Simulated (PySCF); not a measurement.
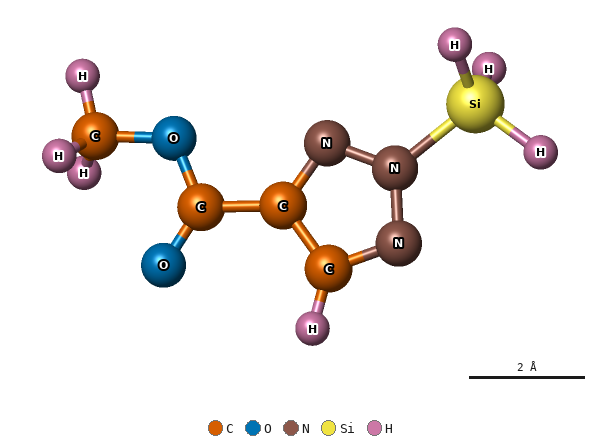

The structure as given in the input (ball-and-stick view, seen at a tilt). Bond lengths as drawn: C–C 1.41 to 1.48 Å, C–H 1.09 to 1.10 Å, C–N 1.32 to 1.33 Å, C–O 1.21 to 1.42 Å, H–Si 1.48 to 1.49 Å, N–N 1.32 to 1.33 Å and N–Si 1.80 Å.

## Excited-state calculation of C4H7N3O2Si

C4H7N3O2Si, computed with TDDFT CAM-B3LYP/def2-SVPD, vertical, gas phase, core orbitals frozen in the response (PySCF 2.14.0).

The geometry comes from this level: PBE0-D3(BJ)/def2-SVP. It belongs to a series of runs on one base structure; here: OCH3 replaced by COOCH3.

What the program printed
```
coarse grid: 15672 points
cycle   1  E = -759.8957083528  dE =  1.995e+00  |g| = 9.694e-01  |ddm| = 7.013e+00
cycle   2  E = -759.6951189855  dE =  2.006e-01  |g| = 1.465e+00  |ddm| = 2.935e+00
cycle   3  E = -760.0845985409  dE = -3.895e-01  |g| = 1.862e-01  |ddm| = 1.863e+00
cycle   4  E = -760.0894667491  dE = -4.868e-03  |g| = 1.012e-01  |ddm| = 3.507e-01
cycle   5  E = -760.0913439041  dE = -1.877e-03  |g| = 1.423e-02  |ddm| = 1.328e-01
cycle   6  E = -760.0913825629  dE = -3.866e-05  |g| = 7.857e-03  |ddm| = 4.209e-02
cycle   7  E = -760.0913956998  dE = -1.314e-05  |g| = 2.504e-03  |ddm| = 1.580e-02
cycle   8  E = -760.0913975436  dE = -1.844e-06  |g| = 7.637e-04  |ddm| = 6.868e-03
final grid: 149760 points
cycle   9  E = -760.2150399790  dE = -3.297e-05  |g| = 3.299e-03  |ddm| = 8.836e-02
cycle  10  E = -760.2150396480  dE =  3.310e-07  |g| = 3.787e-03  |ddm| = 1.418e-02
cycle  11  E = -760.2150424676  dE = -2.820e-06  |g| = 4.533e-04  |ddm| = 5.323e-03
cycle  12  E = -760.2150425067  dE = -3.910e-08  |g| = 2.674e-04  |ddm| = 1.175e-03
cycle  13  E = -760.2150425216  dE = -1.496e-08  |g| = 8.125e-05  |ddm| = 5.950e-04
cycle  14  E = -760.2150425231  dE = -1.434e-09  |g| = 2.431e-05  |ddm| = 1.419e-04
cycle  15  E = -760.2150425232  dE = -1.464e-10  |g| = 1.015e-05  |ddm| = 6.676e-05
```

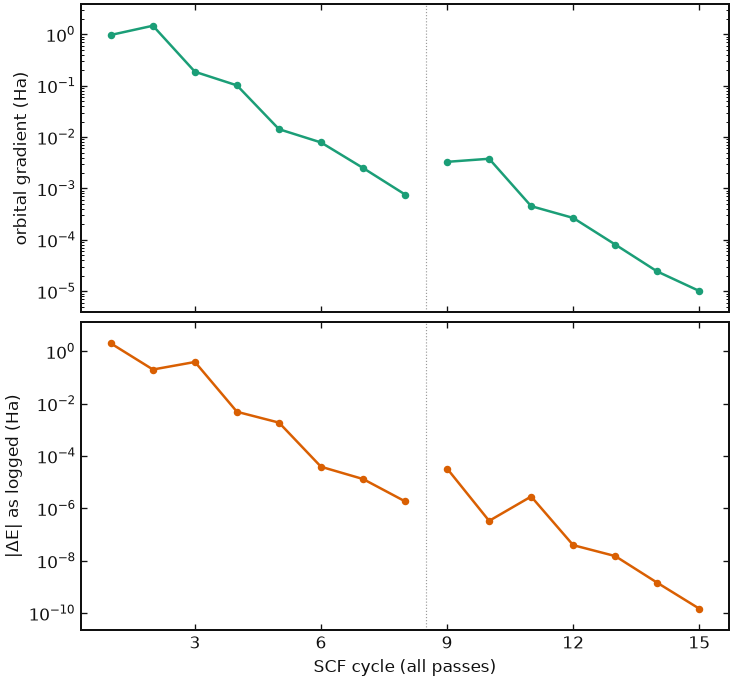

Convergence of the self-consistent field: orbital gradient and size of the energy change against the SCF cycle. The dotted line marks the change from a coarse to the final integration grid. The first 8 cycles use a coarse grid, the final grid takes over at cycle 9, and the field converges after 15 cycles in all.

```
converged SCF energy = -760.2150425232

Static polarisability (au): isotropic 101.484, principal 69.405 100.312 134.734

Singlet excitations
state   eV       nm        f      main configurations
  1   5.4383    228.0   0.00015   H-1->L 0.80, H-1->L+2 0.13
  2   6.0291    205.6   0.00026   H-3->L 0.78, H-3->L+2 0.11
  3   6.1151    202.8   0.37175   H->L 0.92
  4   6.6893    185.3   0.04798   H-2->L 0.62, H->L+2 0.33
  5   6.8585    180.8   0.00726   H-5->L 0.66, H-3->L+2 0.23
  6   7.2309    171.5   0.00858   H-4->L 0.65, H->L+2 0.14, H-2->L 0.11
  7   7.3889    167.8   0.00089   H-3->L+2 0.54, H-5->L 0.19, H-3->L 0.17
  8   7.4789    165.8   0.22885   H->L+2 0.44, H-4->L 0.24, H-2->L 0.21
  9   7.5097    165.1   0.00418   H->L+1 0.84
 10   7.8457    158.0   0.00015   H-1->L+2 0.76, H-1->L 0.14

Triplet excitations (Tamm-Dancoff, eV): 4.5576 4.9012 4.9678 5.2325
Vertical ionisation energy (delta-SCF) = 10.0907 eV
Vertical electron affinity (delta-SCF) = -0.3173 eV
```

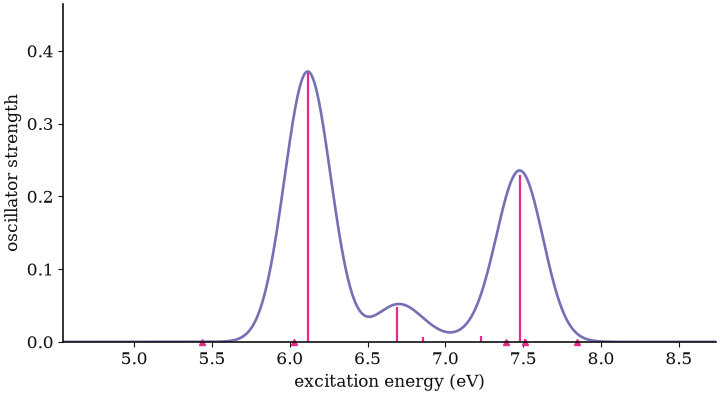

Computed excitations as sticks (degenerate states added up, dark ones marked on the axis), with a Gaussian envelope of 0.35 eV full width at half maximum, scaled to the tallest. Of the 10 states the lowest lies at 5.44 eV (f = 0.000); the strongest line is at 6.12 eV, or 203 nm (f = 0.372).

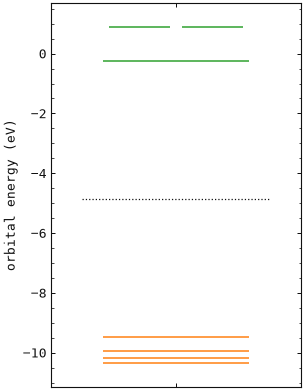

Orbital energies near the frontier; the dotted line parts filled from empty levels, and levels within 0.02 eV of each other stand side by side. Highest filled −9.48 eV, lowest empty −0.26 eV, 9.22 eV apart.

This output came from the following input.

Input
```
{"job": {"kind": "uv", "xc": "CAM-B3LYP", "basis": "def2-SVPD", "ip": true, "dynamic": true}, "charge": 0, "multiplicity": 1}
C      3.273243     1.226153    -0.077256
O      1.903817     0.910852     0.099533
C      1.554222    -0.329198    -0.230027
O      2.318334    -1.161863    -0.649295
C      0.115241    -0.589557    -0.030201
C     -0.569737    -1.795981    -0.294310
N     -1.841446    -1.625012     0.017437
N     -1.906049    -0.366741     0.449922
Si    -3.420926     0.419066     1.025798
N     -0.762929     0.290241     0.438262
H      3.390344     2.269306     0.237256
H      3.909187     0.568750     0.533982
H      3.568917     1.109502    -1.130515
H     -0.184033    -2.734637    -0.684859
H     -3.677694     1.598802     0.159656
H     -3.208088     0.833659     2.436766
H     -4.479271    -0.611212     0.898677
```

The first line tells a small driver script what to run in PySCF; the rest is the geometry in Å.

Command:
```bash
OMP_NUM_THREADS=1 python <driver script> task.json out
```

Summary

- outcome: converged
- total energy: −760.215043 hartree
- HOMO: −9.48 eV
- LUMO: −0.26 eV
- dipole moment: 2.30 D
- mean polarisability: 101.48 a.u.
- vertical ionisation energy: 10.09 eV
- vertical electron affinity: −0.32 eV
- lowest singlet excitation: 5.44 eV
- hardware: 1 CPU thread, shared host
- wall time: 10 min
- peak memory: 1.3 GiB

Hardware used: one thread of Intel Xeon Platinum 8259CL. The machine was shared with other jobs.
